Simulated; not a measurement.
## The 1T-BiSBr monolayer under a gate

Wanted: Fermi level and gate voltage of the 1T-BiSBr monolayer as it is charged.

Method: plane-wave DFT, PBE-D3(BJ), built-in PAW.

**1. The structure**

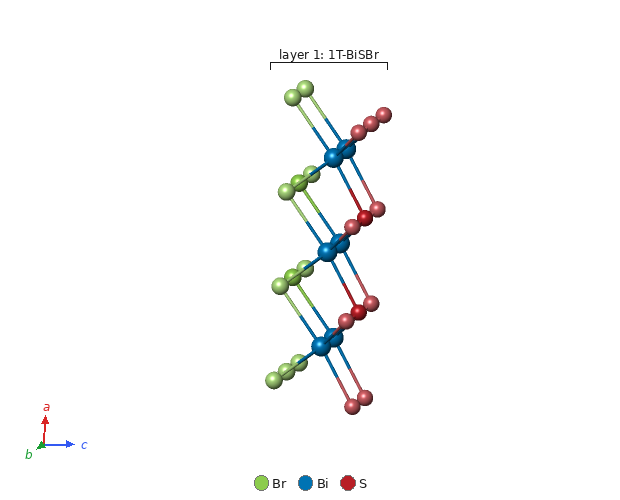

Start, viewed from the side, with the c axis across the page; bromine green, bismuth blue, sulfur red. 2×1×1 cells are drawn. Some periodic images of atoms are drawn too.

The cell holds 3 atoms: 1 Br, 1 Bi and 1 S. Cell: a = 4.156 Å, b = 4.156 Å, c = 36.800 Å, α = 90.0°, β = 90.0°, γ = 120.0°. Vacuum lies along c.

Structure file:

```cif
data_structure
_symmetry_space_group_name_H-M 'P 1'
_symmetry_Int_Tables_number 1
_cell_length_a 4.1562
_cell_length_b 4.1562
_cell_length_c 36.8001
_cell_angle_alpha 90.000
_cell_angle_beta 90.000
_cell_angle_gamma 120.000
_cell_volume 550.53
loop_
_atom_site_label
_atom_site_type_symbol
_atom_site_fract_x
_atom_site_fract_y
_atom_site_fract_z
_atom_site_occupancy
Br1 Br 0.66667 0.33333 0.46060 1
Bi2 Bi 0.00000 0.00000 0.50528 1
S3 S 0.33333 0.66667 0.53940 1
```

**2. Relaxation**

The starting cell is a guess, so the in-plane lattice and the atoms are relaxed first, with the slab cut off from its images along the normal.

The input, input.yaml:

```yaml
crystal:
  lattice:
    - [4.15625, 0.0, 0.0]
    - [-2.078125, 3.5994180845, 0.0]
    - [0.0, 0.0, 36.8000743248]
  atoms:
    - { symbol: Br, position: [0.6666666667, 0.3333333333, 0.4605968958] }
    - { symbol: Bi, position: [0.0, 0.0, 0.5052766157] }
    - { symbol: S, position: [0.3333333333, 0.6666666667, 0.5394031042] }
  periodic: [true, true, false]
kpoints:
  mp_grid: { grid: [12, 12, 1] }
hamiltonian:
  xc: pbe
  dispersion: d3bj
scf:
  occupations: { method: fermi_dirac, width: 0.05 }
  convergence: { dr2_threshold: 1.0e-09 }
relax:
  f_tol: 0.004
  max_steps: 90
  cell: {}
output:
  write_potential: true
  write_density: true
  volumetric_format: npy
```

Started as:

```sh
$ dft run input.yaml --threads 4 --pin off --max-ram 6144MiB --backend cpu --events-out ev --progress --plain --runs-dir out
```

Numbers of over 12 decimals in the logs are rounded to 6 here.

What it wrote:

```text
Warning: relax.cell: scf.convergence.dr2_threshold = 1e-9 eV is looser than the 1.8027555014e-10 eV advised for a relaxation that steers and ends on the stress (1e-10 eV for each atom of the cell: 3, times the square of relax.cell.stress_2d_tol = 0.05 N/m over 12.9 Å (the atoms' height at the walk's start and 5 Å past either face), 3.876e-2 GPa, over a crystal's default 0.05). What an SCF threshold leaves in a stress goes as its square root, and in the free energy as the threshold itself, and one threshold admits the most on a small cell: [figures from the program's tests cut] Set scf.convergence.dr2_threshold to 1.8027555014e-10 eV or tighter. [rest of the remark cut]
Engine: dft, aarch64-unknown-linux-gnu
Pseudopotentials: kind: paw
Pseudopotential: Br, paw, valence charge 7, recommended cutoff 420 eV (normal), Br.paw
Pseudopotential: Bi, paw, valence charge 15, recommended cutoff 420 eV (normal), Bi.paw
Pseudopotential: S, paw, valence charge 6, recommended cutoff 420 eV (normal), S.paw
Functional definition: PBE
  parameter kappa = 0.804
  parameter beta = 0.066725
  exchange = pbe_x(kappa = kappa, mu = beta*pi^2/3)
  correlation = pbe_c(beta = beta)
Crystal: 3 atoms, lattice volume = 550.532 Å³
Basis set: ecut = 420 eV, 10629 PW (Γ), exchange–correlation on 60×60×500 points (8 copies of the dense FFT grid, shifted against one another)
Bands: 18, of which v1, the nominal top of the filled ones, is band 14 counted from 1 (13 counted from 0)
Symmetry: 6 space group operations
Space group: P3m1 (ITA 156), of the structure as read, at distance tolerance 8.2e-5 Å
k-points: 19 of 144 (time reversal used)
Non-local potential: Br, projectors of the file, l = 0: 2, l = 1: 2, l = 2: 2
Non-local potential: Bi, projectors of the file, l = 0: 2, l = 1: 2, l = 2: 2, l = 3: 2
Non-local potential: S, projectors of the file, l = 0: 2, l = 1: 2, l = 2: 2
PAW form: soft (Blöchl's): semilocal exchange-correlation on the pseudo side does not see the compensation charge
PAW one-centre angular grid: Br, 110 points (default); XC on 64 Gauss nodes
PAW one-centre angular grid: Bi, 590 points (default); XC on 64 Gauss nodes
PAW one-centre angular grid: S, 110 points (default); XC on 64 Gauss nodes
Initial density: superposition of atomic densities (neutral atoms: chi_scale 0, normalization atom), corrected by the library's trained network
Initial wavefunctions: pseudopotential atomic-orbital guess
Functional: x = pbe(κ = 0.804, μ = 0.219515), c = pbe(β = 0.066725)
SCF iter   1: F=—  HF=-16083.832707 eV  |F-HF|=—  |Δ(HF+E_count)|=         —  Δρ=4.55e-4  dr2=1.54e-2  ethr=1.77e-3  ⟨swp⟩=16.2  Hψ=3431  notcnv=0
preconditioner: auto → Resta (q_TF=auto, 1.661 Å⁻¹)  ε∞=1.5  [insulator: Δε(μ)=1.409 eV  Ē_g=9.800 eV  σ=0.050 eV  W_gap=1.00  n_scr=18 (ndim 8)  ℏωp=6.7 eV  f_vac=0.814  D(μ)=0.00/eV (n_scr^D=0)  ε∞_Penn≈1.5  vacuum switching on, ρ_ref=7.0e-3 e/Å³]
SCF iter   2: F=—  HF=-16083.837517 eV  |F-HF|=—  |Δ(HF+E_count)|=   4.81e-3  Δρ=1.09e-3  dr2=4.82e-2  ethr=5.49e-5  ⟨swp⟩=4.5  Hψ=1037  notcnv=0
SCF iter   3: F=—  HF=-16083.832188 eV  |F-HF|=—  |Δ(HF+E_count)|=   5.33e-3  Δρ=1.96e-4  dr2=1.20e-3  ethr=5.49e-5  ⟨swp⟩=3.4  Hψ=609  notcnv=0
SCF iter   4: F=—  HF=-16083.832459 eV  |F-HF|=—  |Δ(HF+E_count)|=   2.72e-4  Δρ=8.32e-5  dr2=4.29e-5  ethr=4.27e-6  ⟨swp⟩=2.5  Hψ=649  notcnv=0
SCF iter   5: F=—  HF=-16083.832545 eV  |F-HF|=—  |Δ(HF+E_count)|=   8.54e-5  Δρ=2.26e-5  dr2=3.71e-6  ethr=1.53e-7  ⟨swp⟩=3.6  Hψ=831  notcnv=0
SCF iter   6: F=—  HF=-16083.832556 eV  |F-HF|=—  |Δ(HF+E_count)|=   1.11e-5  Δρ=5.63e-6  dr2=2.01e-7  ethr=1.32e-8  ⟨swp⟩=3.2  Hψ=754  notcnv=0
SCF iter   7: F=—  HF=-16083.832363 eV  |F-HF|=—  |Δ(HF+E_count)|=   1.92e-4  Δρ=1.11e-6  dr2=6.18e-9  ethr=7.18e-10  ⟨swp⟩=3.1  Hψ=714  notcnv=0
SCF iter   8: F=—  HF=-16083.832363 eV  |F-HF|=—  |Δ(HF+E_count)|=   5.96e-8  Δρ=3.32e-7  dr2=1.77e-9  ethr=3.57e-12  ⟨swp⟩=13.4  Hψ=3045  notcnv=0
SCF iter   9: F=-16083.832363 eV  HF=-16083.832363 eV  |F-HF|=6.73e-11  |Δ(HF+E_count)|=  5.95e-10  Δρ=9.53e-8  dr2=8.23e-11  ethr=3.57e-12  ⟨swp⟩=10.6  Hψ=2392  notcnv=0
SCF 1 converged in 9 iterations: F = -16083.832363 eV  dr2 = 8.23e-11
  greatest PAW one-centre occupation: 0.990 electrons in one spin orbital (limit 2), on the Bi atom at site 1 (counted from 0), in its partial waves of l = 2
relax step   1: F+E_penalty+E_count = -16083.83236348 eV  Δ(F+E_penalty+E_count) = +0.000e0 eV  max|allowed force component| = 1.431e0 eV/Å  Δτ_max = 0.0000 Å  P = +1.806 N/m  Ω = 550.532 Å³  fix = [c, alpha, beta]  reactions: c +0.000 N/m  (9 SCF iters, accepted)
Crystal: 3 atoms, lattice volume = 552.175 Å³
Basis set: ecut = 420 eV, 10665 PW (Γ), exchange–correlation on 60×60×500 points (8 copies of the dense FFT grid, shifted against one another)
Initial density: handed on by an earlier stage of this run
Initial wavefunctions: those handed on with the density
iter 1 solved again at ethr=8.54e-4 eV; its pass at ethr=3.10e-3 eV (dr2=2.39e-1 eV) is discarded
SCF iter   1: F=—  HF=-16084.090131 eV  |F-HF|=—  |Δ(HF+E_count)|=         —  Δρ=2.46e-3  dr2=2.58e-1  ethr=8.54e-4  ⟨swp⟩=1.9  Hψ=2722  notcnv=0
eigensolver tolerance schedule calibrated: the retry pair's looser diagonalisation under-reported the residual by θ = 0.07 (0.13/decade); ethr = c·dr2/N_el runs at the constant in force after the calibration composes with the one it found (an armed cap, an earlier calibration), c = 6.0e-2
preconditioner: auto → Resta (q_TF=auto, 1.660 Å⁻¹)  ε∞=1.5  [insulator: Δε(μ)=1.562 eV  Ē_g=9.433 eV  σ=0.050 eV  W_gap=1.00  n_scr=18 (ndim 8)  ℏωp=6.7 eV  f_vac=0.805  D(μ)=0.00/eV (n_scr^D=0)  ε∞_Penn≈1.5  vacuum switching on, ρ_ref=6.5e-3 e/Å³]
SCF iter   2: F=—  HF=-16084.156219 eV  |F-HF|=—  |Δ(HF+E_count)|=   6.61e-2  Δρ=4.69e-3  dr2=9.98e-1  ethr=5.53e-4  ⟨swp⟩=6.5  Hψ=1193  notcnv=0  recentre
SCF iter   3: F=—  HF=-16084.056195 eV  |F-HF|=—  |Δ(HF+E_count)|=   1.00e-1  Δρ=1.19e-3  dr2=3.41e-2  ethr=5.53e-4  ⟨swp⟩=6.7  Hψ=1098  notcnv=0
SCF iter   4: F=—  HF=-16084.051153 eV  |F-HF|=—  |Δ(HF+E_count)|=   5.04e-3  Δρ=4.12e-4  dr2=9.09e-4  ethr=7.31e-5  ⟨swp⟩=3.9  Hψ=651  notcnv=0  defer=1
SCF iter   5: F=—  HF=-16084.051182 eV  |F-HF|=—  |Δ(HF+E_count)|=   2.88e-5  Δρ=9.21e-5  dr2=3.44e-5  ethr=1.95e-6  ⟨swp⟩=3.2  Hψ=748  notcnv=0
SCF iter   6: F=—  HF=-16084.051182 eV  |F-HF|=—  |Δ(HF+E_count)|=   7.00e-7  Δρ=4.22e-5  dr2=6.69e-6  ethr=7.38e-8  ⟨swp⟩=3.4  Hψ=722  notcnv=0
SCF iter   7: F=—  HF=-16084.051180 eV  |F-HF|=—  |Δ(HF+E_count)|=   1.77e-6  Δρ=5.14e-6  dr2=2.26e-7  ethr=1.44e-8  ⟨swp⟩=2.5  Hψ=567  notcnv=0
[...]
iter 1 solved again at ethr=1.77e-5 eV; its pass at ethr=3.10e-3 eV (dr2=4.95e-3 eV) is discarded
SCF iter   1: F=—  HF=-16084.074992 eV  |F-HF|=—  |Δ(HF+E_count)|=         —  Δρ=6.72e-4  dr2=4.94e-3  ethr=1.77e-5  ⟨swp⟩=3.8  Hψ=3238  notcnv=0
preconditioner: auto → Resta (q_TF=auto, 1.667 Å⁻¹)  ε∞=1.5  [insulator: Δε(μ)=1.775 eV  Ē_g=9.384 eV  σ=0.050 eV  W_gap=1.00  n_scr=18 (ndim 8)  ℏωp=6.8 eV  f_vac=0.803  D(μ)=0.00/eV (n_scr^D=0)  ε∞_Penn≈1.5  vacuum switching on, ρ_ref=6.4e-3 e/Å³]
SCF iter   2: F=—  HF=-16084.073947 eV  |F-HF|=—  |Δ(HF+E_count)|=   1.04e-3  Δρ=3.51e-4  dr2=1.86e-3  ethr=1.76e-5  ⟨swp⟩=2.1  Hψ=434  notcnv=0
SCF iter   3: F=—  HF=-16084.074162 eV  |F-HF|=—  |Δ(HF+E_count)|=   2.15e-4  Δρ=3.24e-4  dr2=4.55e-3  ethr=6.66e-6  ⟨swp⟩=3.4  Hψ=596  notcnv=0  recentre
SCF iter   4: F=—  HF=-16084.073706 eV  |F-HF|=—  |Δ(HF+E_count)|=   4.56e-4  Δρ=1.26e-4  dr2=2.80e-4  ethr=6.66e-6  ⟨swp⟩=2.1  Hψ=394  notcnv=0
SCF iter   5: F=—  HF=-16084.073688 eV  |F-HF|=—  |Δ(HF+E_count)|=   1.77e-5  Δρ=4.57e-5  dr2=8.38e-6  ethr=1.00e-6  ⟨swp⟩=2.3  Hψ=502  notcnv=0
SCF iter   6: F=—  HF=-16084.073691 eV  |F-HF|=—  |Δ(HF+E_count)|=   3.07e-6  Δρ=1.28e-5  dr2=1.57e-6  ethr=2.99e-8  ⟨swp⟩=3.5  Hψ=754  notcnv=0
SCF iter   7: F=—  HF=-16084.073506 eV  |F-HF|=—  |Δ(HF+E_count)|=   1.85e-4  Δρ=3.18e-6  dr2=4.81e-8  ethr=5.62e-9  ⟨swp⟩=2.6  Hψ=570  notcnv=0
SCF iter   8: F=—  HF=-16084.073506 eV  |F-HF|=—  |Δ(HF+E_count)|=   3.72e-8  Δρ=8.08e-7  dr2=3.47e-9  ethr=1.72e-10  ⟨swp⟩=2.9  Hψ=721  notcnv=0
SCF iter   9: F=-16084.073506 eV  HF=-16084.073506 eV  |F-HF|=1.56e-10  |Δ(HF+E_count)|=   2.45e-9  Δρ=2.22e-7  dr2=2.78e-10  ethr=3.57e-12  ⟨swp⟩=12.5  Hψ=2845  notcnv=0
SCF 3 converged in 9 iterations: F = -16084.073506 eV  dr2 = 2.78e-10
relax step   3: F+E_penalty+E_count = -16084.07350649 eV  Δ(F+E_penalty+E_count) = -2.251e-2 eV  max|allowed force component| = 6.140e-2 eV/Å  Δτ_max = 0.0514 Å  P = -0.753 N/m  Ω = 538.737 Å³  energy of the carried Pulay correction = +2.510e-4 eV  fix = [c, alpha, beta]  reactions: c -0.000 N/m  (9 SCF iters, accepted)
[...]
relax step   4: F+E_penalty+E_count = -16084.08342106 eV  Δ(F+E_penalty+E_count) = -9.915e-3 eV  max|allowed force component| = 4.356e-2 eV/Å  Δτ_max = 0.0351 Å  P = -0.123 N/m  Ω = 522.831 Å³  energy of the carried Pulay correction = +5.982e-4 eV  fix = [c, alpha, beta]  reactions: c -0.000 N/m  (10 SCF iters, accepted)
[...]
relax step   5: F+E_penalty+E_count = -16084.08372646 eV  Δ(F+E_penalty+E_count) = -3.054e-4 eV  max|allowed force component| = 8.011e-3 eV/Å  Δτ_max = 0.0051 Å  P = -0.013 N/m  Ω = 522.314 Å³  energy of the carried Pulay correction = +6.097e-4 eV  fix = [c, alpha, beta]  reactions: c -0.000 N/m  (7 SCF iters, accepted)
[...]
relax step   6: F+E_penalty+E_count = -16084.08373404 eV  Δ(F+E_penalty+E_count) = -7.581e-6 eV  max|allowed force component| = 4.674e-5 eV/Å  Δτ_max = 0.0011 Å  P = +0.000 N/m  Ω = 522.284 Å³  energy of the carried Pulay correction = +6.104e-4 eV  fix = [c, alpha, beta]  reactions: c +0.000 N/m  (6 SCF iters, accepted)
Initial wavefunctions: pseudopotential atomic-orbital guess (no wavefunctions were taken with the density)
iter 1 solved again at ethr=1.88e-6 eV; its pass at ethr=3.10e-3 eV (dr2=5.26e-4 eV) is discarded
SCF iter   1: F=—  HF=-16084.083172 eV  |F-HF|=—  |Δ(HF+E_count)|=         —  Δρ=2.18e-5  dr2=4.43e-7  ethr=1.88e-6  ⟨swp⟩=5.2  Hψ=4753  notcnv=0
eigensolver tolerance schedule: the retry pair's looser diagonalisation over-reported the residual by 1186.26 of it (diagonalisation noise at 2.56 of the residual, at the tolerance the schedule requests for it); recorded, not acted on — ethr = c·dr2/N_el stays at c = 1.0e-1
preconditioner: auto → Resta (q_TF=auto, 1.675 Å⁻¹)  ε∞=1.5  [insulator: Δε(μ)=1.866 eV  Ē_g=9.440 eV  σ=0.050 eV  W_gap=1.00  n_scr=18 (ndim 8)  ℏωp=6.9 eV  f_vac=0.801  D(μ)=0.00/eV (n_scr^D=0)  ε∞_Penn≈1.5  vacuum switching on, ρ_ref=6.5e-3 e/Å³]
SCF iter   2: F=—  HF=-16084.083132 eV  |F-HF|=—  |Δ(HF+E_count)|=   4.00e-5  Δρ=1.09e-5  dr2=1.36e-7  ethr=1.58e-9  ⟨swp⟩=4.9  Hψ=1144  notcnv=0
SCF iter   3: F=—  HF=-16084.083133 eV  |F-HF|=—  |Δ(HF+E_count)|=   2.86e-7  Δρ=5.29e-6  dr2=1.24e-6  ethr=4.85e-10  ⟨swp⟩=2.5  Hψ=636  notcnv=0  recentre
SCF iter   4: F=—  HF=-16084.083133 eV  |F-HF|=—  |Δ(HF+E_count)|=   1.21e-7  Δρ=1.55e-6  dr2=8.77e-9  ethr=4.85e-10  ⟨swp⟩=3.7  Hψ=720  notcnv=0
SCF iter   5: F=-16084.083133 eV  HF=-16084.083133 eV  |F-HF|=4.53e-10  |Δ(HF+E_count)|=   2.40e-9  Δρ=6.21e-7  dr2=6.57e-10  ethr=3.57e-12  ⟨swp⟩=13.9  Hψ=3466  notcnv=0
SCF 7 converged in 5 iterations: F = -16084.083133 eV  dr2 = 6.57e-10
relax step   7: F+E_penalty+E_count = -16084.08313255 eV  Δ(F+E_penalty+E_count) = +6.015e-4 eV  max|allowed force component| = 1.673e-4 eV/Å  Δτ_max = 0.0000 Å  P = -0.000 N/m  Ω = 522.284 Å³  fix = [c, alpha, beta]  reactions: c -0.000 N/m  stress off target by 3.52e-5 N/m on what of the cell is left free  SCF on the basis re-selected at this cell (its energy is not comparable with the rows above)  (5 SCF iters)
basis re-selected at this cell: Δ(F+E_penalty+E_count) = +6.015e-4 eV, ΔP = -0.000 N/m vs the last step (what re-selecting the basis moved, of the pressure what is left beyond the Pulay correction that the steps carried, after the strain that the cell walked since its last selection, with what the two solves' SCF thresholds leave and, on support functions, any second-order correction that the steps lacked; it is no m [...]
SCF converged after 5 iterations
Free energy (F): -16084.083133 eV
Harris-Foulkes:  -16084.083133 eV  (|F-HF|=4.53e-10)
Internal energy: -16084.083133 eV  (E = F + TS)
E sigma→0 (E₀):  -16084.083133 eV
Fermi energy:    -5.594543 eV
--- Per-component energies (eV) ---
  E_band       = -499.700076
  E_kinetic    = 539.123175
  E_local      = -40523.025782  (includes V_loc(G=0)·N_el)
  E_nonlocal   = 661.372556
  E_hartree    = 19729.787047
  E_xc         = -512.722076
  E_vxc        = -334.640216  (∫ρ·V_xc dr)
  E_paw        = -13509.412038  (= ΣΔE_a)
  E_vpaw       = -302.102756  (= ΣTr[D̂ρ^β])
  E_aug_tail   = -0.000417  (compensation charges beyond the density's cutoff)
  E_ewald      = 17531.461173
  E_disp       = -0.666771  (pairwise vdW)
  E_smearing   = -0.000000  (= −TS)
  E_closure    = 0.000000  (closes the sum)
  Σ components = -16084.083133   (vs F -16084.083133, Δ=0.00e0)
--- Forces (eV/Å), atoms counted from 1 ---
  atom   1  Br    -0.00000000     0.00000000    -0.00006113
  atom   2  Bi    -0.00000000     0.00000000    -0.00010609
  atom   3  S      0.00000000    -0.00000000     0.00016740
  max |Σ_I F_I| component: 1.74e-7 eV/Å
--- 2D stress c σ (N/m, compression-positive) ---
       -0.000035       0.000000      -0.000000
        0.000000      -0.000035      -0.000000
       -0.000000      -0.000000      -0.000000
  P = ½ c Tr σ = -0.0000 N/m
--- Band table (eV; the first three rows and the last of 19) ---
  k-point 0: bands = [... 10 lower, -7.9002, -7.4893, -7.4893, -6.9788, -4.7403, -3.4238, -3.4238, -0.5413]
  k-point 1: bands = [... 10 lower, -8.0320, -7.7027, -7.4724, -6.7603, -4.4781, -3.4875, -3.3174, -0.3991]
  k-point 2: bands = [... 10 lower, -8.3158, -7.8740, -7.4818, -6.6114, -4.1444, -3.2905, -3.0614, -0.2110]
  k-point 18: bands = [... 10 lower, -9.6975, -8.0272, -7.8211, -6.9200, -2.9481, -2.6253, -2.1072, 1.3464]
--- Relaxed structure (6 steps of the walk, 6 accepted, 1 SCFs on fresh bases) ---
  F+E_penalty+E_count = -16084.08313255 eV   max|allowed force component| = 1.673e-4 eV/Å   (the final SCF, on the basis selected at the relaxed cell)
  cell:  # Å, volume = 522.2840 Å³
    - [4.048216, -7.996114202662722e-18, 0]
    - [-2.024108, 3.505858, 0]
    - [0, 0, 36.8000743248]
  atoms:
    - { symbol: Br, position: [0.666667, 0.333333, 0.453240] }
    - { symbol: Bi, position: [0, 0, 0.506740] }
    - { symbol: S, position: [0.333333, 0.666667, 0.545297] }
```

Run time: 31 s. Hardware: 4 threads of Arm Neoverse V2, shared host; peak memory 0.9 GiB; 2 min of CPU time.

Relaxation path:

| step | energy less that of the first step (eV) | largest force component (eV/Å) | volume (Å³) |
| --- | --- | --- | --- |
| 1 | 0.0000 | 1.4307 | 550.53 |
| 2 | -0.2186 | 0.0963 | 552.18 |
| 3 | -0.2411 | 0.0614 | 538.74 |
| 4 | -0.2511 | 0.0436 | 522.83 |
| 5 | -0.2514 | 0.0080 | 522.31 |
| 6 | -0.2514 | 0.0000 | 522.28 |
| 7* | -0.2508 | 0.0002 | 522.28 |

Relaxation steps marked * repeat the geometry before them on a plane-wave basis chosen anew for their cell, so energy and pressure can jump there.

The run keeps the 6 symmetry operations that it works with, so distortions that break them were not tested.

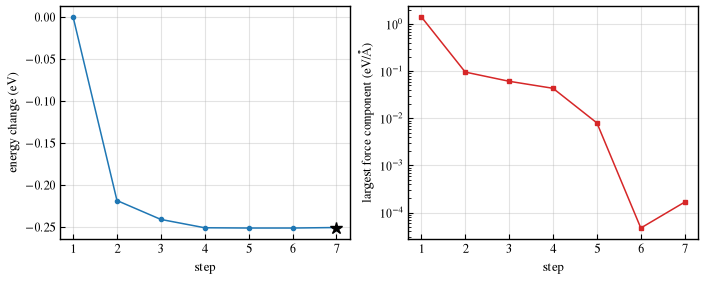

Energy and largest force along the relaxation. Stars mark steps on a basis chosen anew.

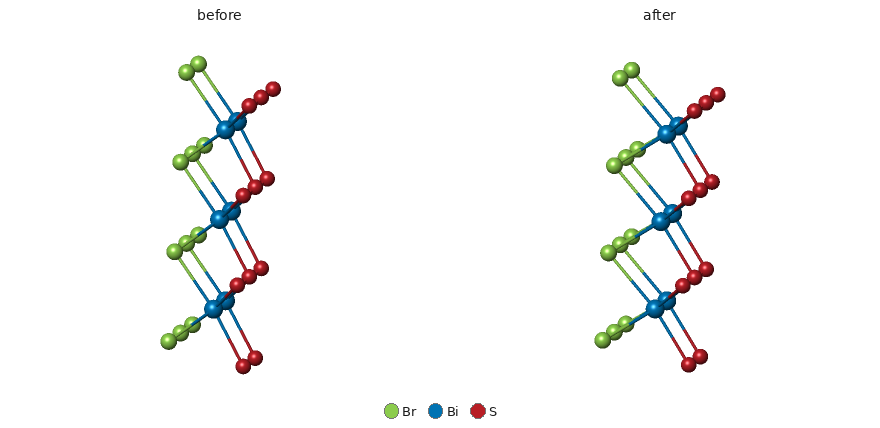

The structure before and after the relaxation, drawn at the same scale.

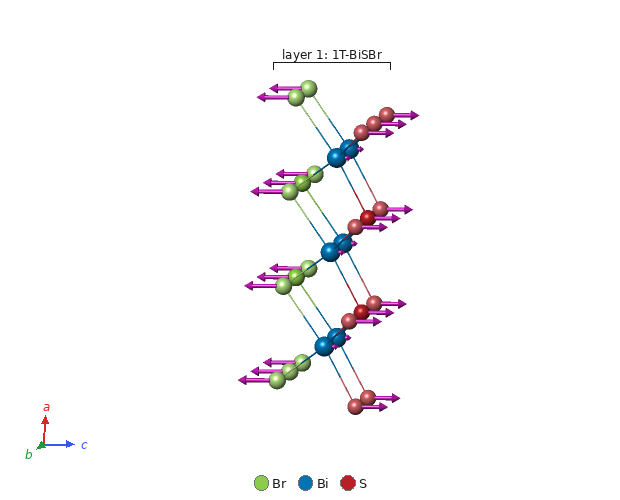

Displacements in the relaxation, exaggerated, measured against the changing cell; the longest in the cell stands for 0.27 Å. 2×1×1 cells are drawn. Some periodic images of atoms are drawn too.

| cell as run | before | after | change |
| --- | --- | --- | --- |
| a (Å) | 4.156 | 4.048 | -2.6 % |
| b (Å) | 4.156 | 4.048 | -2.6 % |

The atoms that moved most (Å, along periodic axes as changes of fractional coordinates times the final cell, across vacuum about the mean position):

| atom | dx | dy | dz | length |
| --- | --- | --- | --- | --- |
| Br1 | 0.000 | 0.000 | -0.271 | 0.271 |
| S3 | 0.000 | 0.000 | 0.217 | 0.217 |
| Bi2 | 0.000 | 0.000 | 0.054 | 0.054 |

The relaxed structure:

```
Br Bi S
1.0
     4.04822    0.00000    0.00000
    -2.02411    3.50586    0.00000
     0.00000    0.00000   36.80007
Br Bi S
1 1 1
Direct
  0.66667 0.33333 0.45324
  0.00000 0.00000 0.50674
  0.33333 0.66667 0.54530
```

Numbers from this step:

```
gap on the k-mesh : 1.866 eV
```

The lattice constant a goes from 4.156 to 4.048 Å.

(Part 1 of 3 ends here.)

[Logs are printed without paths, hosts, clocks, repeated set-up lines and the standing remarks that a program may print on its own settings, such as how far it seeks lower states.]

[Hosts, paths, dates, database ids (printed as entryN), source tags and the programs' standing remarks are cut or masked in the printed files.]

[Maps of the electrostatic potential energy from the program leave out the sawtooth potential of an applied field or a dipole correction, so their vacuum need not be flat; planar profiles and work functions include it.]
